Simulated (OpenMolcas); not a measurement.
Single-point calculation, with input and output: S2 (part 2 of 3)

The same run, continued: S2 (sulfur dimer); M06-2X/cc-pVTZ, RKS (OpenMolcas 26.06). The geometry is that of the parent species in another charge or spin state.

Geometry of the input (Å):
```
S  0.0000  0.0000  0.0000
S  0.0000  0.0000  1.8892
```

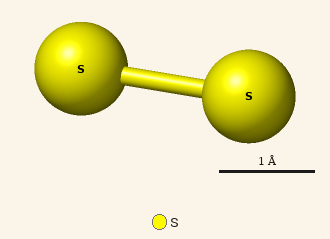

**Figure 1.** The structure (ball-and-stick view, seen at a tilt).

The program's output, continued:
```
 102  -796.332962402 -1266.371471249   398.331243249   8.39E-07*   1.44E-01*   3.35E-04*    6.04E-01   1.63E+02   QNRc2DIIS    0.
 103  -796.332923473 -1266.371188401   398.330999330   3.89E-05*   2.38E-01*   2.65E-03*    5.82E-01   1.63E+02   QNRc2DIIS    0.
 104  -796.332963435 -1266.370923555   398.330694522  -4.00E-05*   4.10E-02*   1.28E-04*    9.59E-01   1.63E+02   QNRc2DIIS    0.
 105  -796.332963378 -1266.371010052   398.330781076   5.64E-08*   5.76E-03*   2.58E-05*    1.67E-01   1.63E+02   QNRc2DIIS    0.
 106  -796.332963401 -1266.370998322   398.330769323  -2.31E-08*   8.20E-04*   1.41E-05*    2.34E-02   1.63E+02   QNRc2DIIS    0.
 107  -796.332963404 -1266.371000618   398.330771616  -2.91E-09*   2.76E-03*   1.33E-05*    3.33E-03   1.63E+02   QNRc2DIIS    0.
 108  -796.332963414 -1266.371000361   398.330771349  -1.01E-08*   1.65E-03*   9.82E-06*    1.12E-02   1.63E+02   QNRc2DIIS    0.
 109  -796.332963420 -1266.370999245   398.330770227  -5.86E-09*   1.76E-03*   6.48E-06*    6.69E-03   1.63E+02   QNRc2DIIS    0.
 110  -796.332963426 -1266.370993946   398.330764922  -5.99E-09*   2.99E-04*   2.18E-06*    7.16E-03   1.63E+02   QNRc2DIIS    0.
 111  -796.332963425 -1266.371024990   398.330795967   1.00E-09*   1.40E-03*   1.59E-06*    1.22E-03   1.63E+02   QNRc2DIIS    0.
 112  -796.332963430 -1266.371051923   398.330822896  -4.58E-09*   1.64E-04*   1.55E-06*    5.70E-03   1.63E+02   QNRc2DIIS    0.
 113  -796.332963429 -1266.370936587   398.330707561   5.75E-10*   1.08E-03*   3.02E-06*    6.70E-04   1.63E+02   QNRc2DIIS    0.
 114  -796.332963426 -1266.370989336   398.330760313   3.45E-09*   8.57E-05*   7.74E-07*    4.39E-03   1.63E+02   QNRc2DIIS    0.
 115  -796.332963425 -1266.370992541   398.330763518   2.89E-10*   5.90E-04*   8.60E-07*    3.49E-04   1.63E+02   QNRc2DIIS    0.
 116  -796.332963427 -1266.370991966   398.330762941  -1.94E-09*   9.95E-05*   7.68E-07*    2.40E-03   1.63E+02   QNRc2DIIS    0.
 117  -796.332963428 -1266.370996428   398.330767402  -3.22E-10*   1.37E-04*   8.16E-07*    4.04E-04   1.63E+02   QNRc2DIIS    0.
 118  -796.332963427 -1266.371006591   398.330777566   4.43E-10*   1.64E-04*   7.72E-07*    5.56E-04   1.63E+02   QNRc2DIIS    0.
 119  -796.332963427 -1266.370993372   398.330764348   5.35E-10*   5.58E-05*   7.76E-07*    6.66E-04   1.63E+02   QNRc2DIIS    0.
 120  -796.332963427 -1266.370992905   398.330763880  -1.83E-10*   9.95E-05*   7.76E-07*    2.27E-04   1.63E+02   QNRc2DIIS    0.
 121  -796.332963427 -1266.370993122   398.330764097  -3.22E-10*   1.34E-05*   7.76E-07*    4.04E-04   1.63E+02   QNRc2DIIS    0.
 122  -796.332963427 -1266.370992960   398.330763935   4.09E-11*   3.31E-05*   7.76E-07*    5.43E-05   1.63E+02   QNRc2DIIS    0.
 123  -796.332963427 -1266.370993545   398.330764521   1.07E-10*   1.07E-05*   7.76E-07*    1.34E-04   1.63E+02   QNRc2DIIS    0.
 124  -796.332963427 -1266.370995435   398.330766410   3.65E-11*   1.99E-05*   7.77E-07*    4.33E-05   1.63E+02   QNRc2DIIS    0.
 125  -796.332963427 -1266.370995107   398.330766083  -6.73E-11    1.24E-05*   7.77E-07*    8.07E-05   1.63E+02   QNRc2DIIS    0.
 126  -796.332963427 -1266.370994758   398.330765733  -4.07E-11    5.02E-06    7.76E-07*    5.02E-05   1.63E+02   QNRc2DIIS    0.
 127  -796.332963427 -1266.370994523   398.330765498   1.61E-11*   3.27E-06    7.76E-07*    2.04E-05   1.63E+02   QNRc2DIIS    0.
 128  -796.332963427 -1266.370994297   398.330765272   1.03E-11*   2.72E-06    7.76E-07*    1.33E-05   1.63E+02   QNRc2DIIS    0.
 129  -796.332963427 -1266.370994189   398.330765164  -9.66E-12    5.34E-06    7.76E-07*    1.11E-05   1.63E+02   QNRc2DIIS    0.
 130  -796.332963427 -1266.370994379   398.330765354  -1.73E-11    2.42E-06    7.76E-07*    2.17E-05   1.63E+02   QNRc2DIIS    0.
 131  -796.332963427 -1266.370994488   398.330765463  -8.19E-12    4.41E-07    7.76E-07*    9.82E-06   1.63E+02   QNRc2DIIS    0.
 132  -796.332963427 -1266.370994527   398.330765502  -1.59E-12    1.54E-06    7.76E-07*    1.79E-06   1.63E+02   QNRc2DIIS    0.
 133  -796.332963427 -1266.370994526   398.330765501  -6.59E-12    2.49E-06    7.76E-07*    6.24E-06   1.63E+02   QNRc2DIIS    0.
 134  -796.332963427 -1266.370994492   398.330765467  -6.59E-12    2.44E-06    7.76E-07*    1.01E-05   1.63E+02   QNRc2DIIS    0.
 135  -796.332963427 -1266.370994447   398.330765422  -8.41E-12    1.87E-06    7.76E-07*    9.91E-06   1.63E+02   QNRc2DIIS    0.
 136  -796.332963427 -1266.370994437   398.330765412  -6.14E-12    1.75E-06    7.76E-07*    7.58E-06   1.63E+02   QNRc2DIIS    0.
 137  -796.332963427 -1266.370994445   398.330765420  -2.96E-12    2.01E-06    7.76E-07*    7.12E-06   1.63E+02   QNRc2DIIS    0.
 138  -796.332963427 -1266.370994457   398.330765432  -9.32E-12    2.11E-06    7.76E-07*    8.18E-06   1.63E+02   QNRc2DIIS    0.
 139  -796.332963427 -1266.370994468   398.330765443  -6.82E-12    2.04E-06    7.76E-07*    8.58E-06   1.63E+02   QNRc2DIIS    0.
 140  -796.332963427 -1266.370994472   398.330765447  -6.59E-12    1.96E-06    7.76E-07*    8.27E-06   1.63E+02   QNRc2DIIS    0.
 141  -796.332963427 -1266.370994468   398.330765443  -6.59E-12    1.97E-06    7.76E-07*    7.94E-06   1.63E+02   QNRc2DIIS    0.
 142  -796.332963427 -1266.370994464   398.330765439  -7.39E-12    2.02E-06    7.76E-07*    8.02E-06   1.63E+02   QNRc2DIIS    0.
 143  -796.332963427 -1266.370994461   398.330765436  -4.89E-12    2.02E-06    7.76E-07*    8.20E-06   1.63E+02   QNRc2DIIS    0.
 144  -796.332963427 -1266.370994461   398.330765436  -4.77E-12    2.00E-06    7.76E-07*    8.20E-06   1.63E+02   QNRc2DIIS    0.
 145  -796.332963427 -1266.370994462   398.330765437  -7.50E-12    1.99E-06    7.76E-07*    8.13E-06   1.63E+02   QNRc2DIIS    0.
 146  -796.332963427 -1266.370994464   398.330765439  -6.48E-12    2.00E-06    7.76E-07*    8.10E-06   1.63E+02   QNRc2DIIS    0.
 147  -796.332963427 -1266.370994464   398.330765439  -7.16E-12    2.01E-06    7.76E-07*    8.13E-06   1.63E+02   QNRc2DIIS    0.
 148  -796.332963427 -1266.370994464   398.330765439  -7.16E-12    2.00E-06    7.76E-07*    8.15E-06   1.63E+02   QNRc2DIIS    0.
 149  -796.332963427 -1266.370994464   398.330765439  -5.80E-12    2.00E-06    7.76E-07*    8.14E-06   1.63E+02   QNRc2DIIS    0.
 150  -796.332963427 -1266.370994464   398.330765439  -5.91E-12    2.00E-06    7.76E-07*    8.13E-06   1.63E+02   QNRc2DIIS    0.
 151  -796.332963427 -1266.370994464   398.330765439  -6.37E-12    2.00E-06    7.76E-07*    8.13E-06   1.63E+02   QNRc2DIIS    0.
 152  -796.332963427 -1266.370994464   398.330765439  -7.50E-12    2.00E-06    7.76E-07*    8.13E-06   1.63E+02   QNRc2DIIS    0.
 153  -796.332963427 -1266.370994464   398.330765439  -7.73E-12    2.00E-06    7.76E-07*    8.13E-06   1.63E+02   QNRc2DIIS    0.
 154  -796.332963427 -1266.370994464   398.330765439  -6.48E-12    2.00E-06    7.76E-07*    8.13E-06   1.63E+02   QNRc2DIIS    0.
 155  -796.332963427 -1266.370994465   398.330765439  -7.28E-12    2.00E-06    7.76E-07*    8.13E-06   1.63E+02   QNRc2DIIS    0.
 156  -796.332963427 -1266.370994465   398.330765440  -5.23E-12    8.59E-02*   7.76E-07*    8.13E-06   1.63E+02   QNRc2DIIS    0.
 157  -796.332962717 -1266.370838102   398.330609786   7.10E-07*   1.68E-04*   4.16E-04*    3.49E-01   1.63E+02   QNRc2DIIS    0.
 158  -796.332962710 -1266.370837426   398.330609118   7.20E-09*   8.24E-04*   4.17E-04*    6.83E-04   1.63E+02   QNRc2DIIS    0.
 159  -796.332962742 -1266.370840478   398.330612138  -3.20E-08*   7.46E-02*   4.10E-04*    3.35E-03   1.63E+02   QNRc2DIIS    0.
 160  -796.332963460 -1266.370993265   398.330764208  -7.17E-07*   3.82E-03*   8.47E-06*    3.03E-01   1.63E+02   QNRc2DIIS    0.
 161  -796.332963468 -1266.371023721   398.330794655  -8.68E-09*   6.84E-03*   2.07E-05*    1.55E-02   1.63E+02   QNRc2DIIS    0.
 162  -796.332963486 -1266.370990092   398.330761008  -1.80E-08*   1.09E-02*   1.84E-05*    2.78E-02   1.63E+02   QNRc2DIIS    0.
 163  -796.332963512 -1266.371015730   398.330786620  -2.58E-08*   5.69E-03*   4.81E-06*    4.45E-02   1.63E+02   QNRc2DIIS    0.
 164  -796.332963500 -1266.371029338   398.330800240   1.23E-08*   5.87E-02*   8.66E-06*    2.31E-02   1.63E+02   QNRc2DIIS    0.
 165  -796.332963358 -1266.370872905   398.330643949   1.42E-07*   7.04E-02*   1.98E-04*    2.39E-01   1.63E+02   QNRc2DIIS    0.
 166  -796.332963469 -1266.371053564   398.330824497  -1.11E-07*   5.91E-03*   2.18E-05*    2.86E-01   1.63E+02   QNRc2DIIS    0.
 167  -796.332963452 -1266.371000624   398.330771574   1.65E-08*   8.94E-03*   2.15E-05*    2.40E-02   1.63E+02   QNRc2DIIS    0.
 168  -796.332963425 -1266.370998644   398.330769621   2.70E-08*   3.68E-02*   1.81E-05*    3.63E-02   1.63E+02   QNRc2DIIS    0.
 169  -796.332963520 -1266.370991606   398.330762488  -9.50E-08*   3.04E-02*   1.20E-05*    1.49E-01   1.63E+02   QNRc2DIIS    0.
 170  -796.332963441 -1266.371008378   398.330779339   7.95E-08*   6.46E-02*   3.47E-05*    1.24E-01   1.63E+02   QNRc2DIIS    0.
 171  -796.332963461 -1266.370932249   398.330703191  -1.95E-08*   4.67E-02*   1.41E-04*    2.63E-01   1.63E+02   QNRc2DIIS    0.
 172  -796.332963488 -1266.371010908   398.330781822  -2.71E-08*   8.19E-03*   3.85E-05*    1.90E-01   1.63E+02   QNRc2DIIS    0.
 173  -796.332963510 -1266.371006054   398.330776947  -2.22E-08*   1.24E-02*   2.35E-05*    3.33E-02   1.63E+02   QNRc2DIIS    0.
 174  -796.332963475 -1266.371014615   398.330785542   3.45E-08*   4.23E-03*   4.35E-05*    5.06E-02   1.63E+02   QNRc2DIIS    0.
 175  -796.332963488 -1266.371011618   398.330782532  -1.30E-08*   5.32E-03*   3.63E-05*    1.72E-02   1.63E+02   QNRc2DIIS    0.
 176  -796.332963503 -1266.371006219   398.330777118  -1.41E-08*   1.52E-02*   2.89E-05*    2.17E-02   1.63E+02   QNRc2DIIS    0.
 177  -796.332963522 -1266.370995091   398.330765971  -1.99E-08*   2.49E-03*   4.95E-05*    6.19E-02   1.63E+02   QNRc2DIIS    0.
 178  -796.332963535 -1266.370988828   398.330759695  -1.24E-08*   3.47E-03*   2.45E-05*    1.01E-02   1.63E+02   QNRc2DIIS    0.
 179  -796.332963526 -1266.371029218   398.330800094   8.39E-09*   6.37E-02*   5.77E-05*    1.41E-02   1.63E+02   QNRc2DIIS    0.
 180  -796.332963347 -1266.370978441   398.330749496   1.79E-07*   4.38E-02*   8.67E-05*    2.59E-01   1.63E+02   QNRc2DIIS    0.
 181  -796.332963507 -1266.371003470   398.330774364  -1.60E-07*   1.77E-02*   2.13E-05*    1.78E-01   1.63E+02   QNRc2DIIS    0.
 182  -796.332963530 -1266.370983046   398.330753918  -2.25E-08*   7.48E-03*   4.49E-05*    7.19E-02   1.63E+02   QNRc2DIIS    0.
 183  -796.332963539 -1266.370976097   398.330746961  -9.24E-09*   4.30E-05*   4.38E-05*    3.04E-02   1.63E+02   QNRc2DIIS    0.
 184  -796.332963541 -1266.370976655   398.330747517  -1.42E-09*   3.74E-03*   4.05E-05*    1.75E-04   1.63E+02   QNRc2DIIS    0.
 185  -796.332963538 -1266.370979712   398.330750576   2.27E-09*   7.53E-03*   5.30E-05*    1.52E-02   1.63E+02   QNRc2DIIS    0.
 186  -796.332963557 -1266.370994836   398.330765681  -1.90E-08*   5.34E-04*   7.52E-06*    3.07E-02   1.63E+02   QNRc2DIIS    0.
 187  -796.332963558 -1266.370995111   398.330765955  -4.92E-10*   8.24E-05*   4.63E-06*    2.18E-03   1.63E+02   QNRc2DIIS    0.
 188  -796.332963558 -1266.370994468   398.330765312  -6.57E-11    1.04E-02*   4.24E-06*    3.36E-04   1.63E+02   QNRc2DIIS    0.
 189  -796.332963561 -1266.370992232   398.330763073  -2.79E-09*   1.66E-03*   1.19E-05*    4.22E-02   1.63E+02   QNRc2DIIS    0.
 190  -796.332963562 -1266.371004580   398.330775421  -9.55E-10*   8.86E-04*   1.56E-06*    6.78E-03   1.63E+02   QNRc2DIIS    0.
 191  -796.332963562 -1266.370997053   398.330767894   5.57E-11*   2.00E-03*   8.24E-07*    3.61E-03   1.63E+02   QNRc2DIIS    0.
 192  -796.332963562 -1266.370996594   398.330767435  -9.62E-11    3.25E-05*   1.40E-06*    8.15E-03   1.63E+02   QNRc2DIIS    0.
 193  -796.332963562 -1266.370996626   398.330767466  -3.18E-12    1.10E-04*   1.21E-06*    1.32E-04   1.63E+02   QNRc2DIIS    0.
 194  -796.332963562 -1266.370996858   398.330767698  -9.78E-12    1.19E-04*   2.92E-08     4.46E-04   1.63E+02   QNRc2DIIS    0.
 195  -796.332963562 -1266.370997050   398.330767890  -2.27E-13    1.51E-06    1.39E-08     4.86E-04   1.63E+02   QNRc2DIIS    0.

       Convergence after 195 Iterations
--

 *****************************************************************************************************************************
 *                                             SCF/KS-DFT Program, Final results                                             *
 *                                                       Final Results                                                       *
 *****************************************************************************************************************************

::    Total KS-DFT energy                            -796.3329635616
      One-electron energy                           -1266.3709970498
      Two-electron energy                             398.3307678904
      Nuclear repulsion energy                         71.7072655978
      Kinetic energy (interpolated)                   794.5392764865
      Virial theorem                                    1.0022575184
      Total spin, S(S+1)                                0.0000000000
      Total spin, S                                     0.0000000000
      Max non-diagonal density matrix element           0.0000030146
      Max non-diagonal Fock matrix element              0.0000001951

      All orbitals with orbital energies smaller than  E(LUMO)+0.5 are printed

++    Molecular orbitals:
      -------------------

      Title: RKS-DFT orbitals

      Molecular orbitals for symmetry species 1: a

      Basis set list:
        1 S1     1s                 15 S1     2pz                29 S1     4f2-               43 S2     2px                57 S2     3d0
        2 S1     1s                 16 S1     2pz                30 S1     4f1-               44 S2     2py                58 S2     3d1+
        3 S1     1s                 17 S1     2pz                31 S1     4f0                45 S2     2py                59 S2     3d1+
        4 S1     1s                 18 S1     3d2-               32 S1     4f1+               46 S2     2py                60 S2     3d2+
        5 S1     1s                 19 S1     3d2-               33 S1     4f2+               47 S2     2py                61 S2     3d2+
        6 S1     2px                20 S1     3d1-               34 S1     4f3+               48 S2     2pz                62 S2     4f3-
        7 S1     2px                21 S1     3d1-               35 S2     1s                 49 S2     2pz                63 S2     4f2-
        8 S1     2px                22 S1     3d0                36 S2     1s                 50 S2     2pz                64 S2     4f1-
        9 S1     2px                23 S1     3d0                37 S2     1s                 51 S2     2pz                65 S2     4f0
       10 S1     2py                24 S1     3d1+               38 S2     1s                 52 S2     3d2-               66 S2     4f1+
       11 S1     2py                25 S1     3d1+               39 S2     1s                 53 S2     3d2-               67 S2     4f2+
       12 S1     2py                26 S1     3d2+               40 S2     2px                54 S2     3d1-               68 S2     4f3+
       13 S1     2py                27 S1     3d2+               41 S2     2px                55 S2     3d1-
       14 S1     2pz                28 S1     4f3-               42 S2     2px                56 S2     3d0

  Index Energy  Occupation Coefficients ...

    1  -89.9863    2.0000          1 S1     1s     (-0.707),    35 S2     1s     ( 0.708),

    2  -89.9863    2.0000          1 S1     1s     ( 0.708),    35 S2     1s     ( 0.707),

    3   -8.3204    2.0000          2 S1     1s     ( 0.689),    36 S2     1s     ( 0.689),

    4   -8.3201    2.0000          2 S1     1s     (-0.685),    36 S2     1s     ( 0.685),

    5   -6.2401    2.0000          6 S1     2px    ( 0.706),    40 S2     2px    ( 0.706),

    6   -6.2400    2.0000          6 S1     2px    (-0.706),    40 S2     2px    ( 0.706),

    7   -6.2383    2.0000         14 S1     2pz    (-0.706),    48 S2     2pz    ( 0.706),

    8   -6.2376    2.0000         14 S1     2pz    ( 0.707),    48 S2     2pz    ( 0.707),

    9   -6.2319    2.0000         10 S1     2py    ( 0.707),    44 S2     2py    ( 0.707),

   10   -6.2318    2.0000         10 S1     2py    (-0.707),    44 S2     2py    ( 0.707),

   11   -0.9193    2.0000          4 S1     1s     ( 0.651),    38 S2     1s     ( 0.651),

   12   -0.6824    2.0000          4 S1     1s     (-0.729),    38 S2     1s     ( 0.729),

   13   -0.4453    2.0000         16 S1     2pz    (-0.658),    50 S2     2pz    ( 0.658),

   14   -0.4168    2.0000         12 S1     2py    ( 0.643),    46 S2     2py    ( 0.643),

   15   -0.4126    2.0000          8 S1     2px    ( 0.642),    42 S2     2px    ( 0.642),

   16   -0.2654    2.0000         12 S1     2py    (-0.704),    46 S2     2py    ( 0.704),

   17   -0.1359    0.0000          8 S1     2px    (-0.682),    42 S2     2px    ( 0.682),

   18    0.0441    0.0000          5 S1     1s     ( 1.031),    16 S1     2pz    ( 0.667),    17 S1     2pz    ( 0.858),    39 S2     1s     (-1.031),
                                  50 S2     2pz    ( 0.667),    51 S2     2pz    ( 0.858),

   19    0.2176    0.0000          4 S1     1s     ( 0.693),     5 S1     1s     (-0.574),    16 S1     2pz    ( 0.639),    17 S1     2pz    (-0.910),
                                  38 S2     1s     ( 0.693),    39 S2     1s     (-0.574),    50 S2     2pz    (-0.639),    51 S2     2pz    ( 0.910),

   20    0.2595    0.0000          8 S1     2px    (-0.804),     9 S1     2px    ( 0.920),    42 S2     2px    (-0.804),    43 S2     2px    ( 0.920),

   21    0.2723    0.0000         12 S1     2py    (-0.796),    13 S1     2py    ( 0.904),    46 S2     2py    (-0.796),    47 S2     2py    ( 0.904),

   22    0.2842    0.0000          5 S1     1s     ( 2.029),    17 S1     2pz    ( 2.134),    39 S2     1s     (-2.029),    51 S2     2pz    ( 2.134),

   23    0.3220    0.0000          4 S1     1s     (-0.607),     5 S1     1s     ( 0.711),    16 S1     2pz    ( 0.481),    17 S1     2pz    (-0.565),
                                  27 S1     3d2+   ( 0.517),    38 S2     1s     (-0.607),    39 S2     1s     ( 0.711),    50 S2     2pz    (-0.481),
                                  51 S2     2pz    ( 0.565),    61 S2     3d2+   ( 0.517),

   24    0.3232    0.0000         19 S1     3d2-   ( 0.586),    53 S2     3d2-   ( 0.586),

   25    0.3283    0.0000          4 S1     1s     ( 1.368),     5 S1     1s     (-1.548),    17 S1     2pz    ( 0.855),    38 S2     1s     ( 1.368),
                                  39 S2     1s     (-1.548),    51 S2     2pz    (-0.855),

   26    0.3462    0.0000          8 S1     2px    ( 1.187),     9 S1     2px    (-0.979),    42 S2     2px    ( 1.187),    43 S2     2px    (-0.979),

   27    0.3549    0.0000         12 S1     2py    ( 1.167),    13 S1     2py    (-0.984),    46 S2     2py    ( 1.167),    47 S2     2py    (-0.984),

   28    0.3617    0.0000          8 S1     2px    ( 1.467),     9 S1     2px    (-1.844),    42 S2     2px    (-1.467),    43 S2     2px    ( 1.844),

--

++    Molecular charges:
      ------------------

      Mulliken charges per centre and basis function type
      ---------------------------------------------------

                S1      S2
      1s       5.9091  5.9091
      2px      2.9584  2.9584
      2pz      3.0521  3.0521
      2py      3.9537  3.9537
      3d2+     0.0003  0.0003
      3d1+     0.0386  0.0386
      3d0      0.0350  0.0350
      3d1-     0.0423  0.0423
      3d2-     0.0000  0.0000
      4f3+     0.0001  0.0001
      4f2+     0.0001  0.0001
      4f1+     0.0029  0.0029
      4f0      0.0033  0.0033
      4f1-     0.0038  0.0038
      4f2-     0.0000  0.0000
      4f3-     0.0001  0.0001
      Total   16.0000 16.0000

      N-E     -0.0000  0.0000

      Total electronic charge=   32.000000

      Total            charge=   -0.000000
--

++    Molecular properties:
      ---------------------

      Charge (e):
                      =   -0.0000
      Dipole Moment (debye):
      Origin of the operator (angstrom)=    0.0000    0.0000    0.9446
                   X= -1.8101E-09               Y= -4.8676E-10               Z=  2.8992E-09           Total=  3.4523E-09
      Quadrupole Moment (debye*angstrom):
      Origin of the operator (angstrom)=    0.0000    0.0000    0.9446
                  XX= -2.3552E+01              XY= -5.3111E-06              XZ=  1.9529E-12              YY= -2.8277E+01
                  YZ=  7.4480E-14              ZZ= -2.4130E+01
      In traceless form (debye*angstrom)
                  XX=  2.6517E+00              XY= -7.9667E-06              XZ=  2.9293E-12              YY= -4.4363E+00
                  YZ=  1.1172E-13              ZZ=  1.7846E+00
--

--- Stop Module: scf /rc=_RC_ALL_IS_WELL_ ---
--- Module scf spent 1 minute 37 seconds ---

.##################.
.# Happy landing! #.
.##################.

    Timing: Wall=98.65 User=90.23 System=8.40
```

Time and hardware: the OpenMolcas run behind this (2 atoms in its input) took 99 s (wall time) on one thread of Arm Neoverse V2. Launch command: `pymolcas job.inp > job.log`. The host was shared with other jobs, which can slow a run.
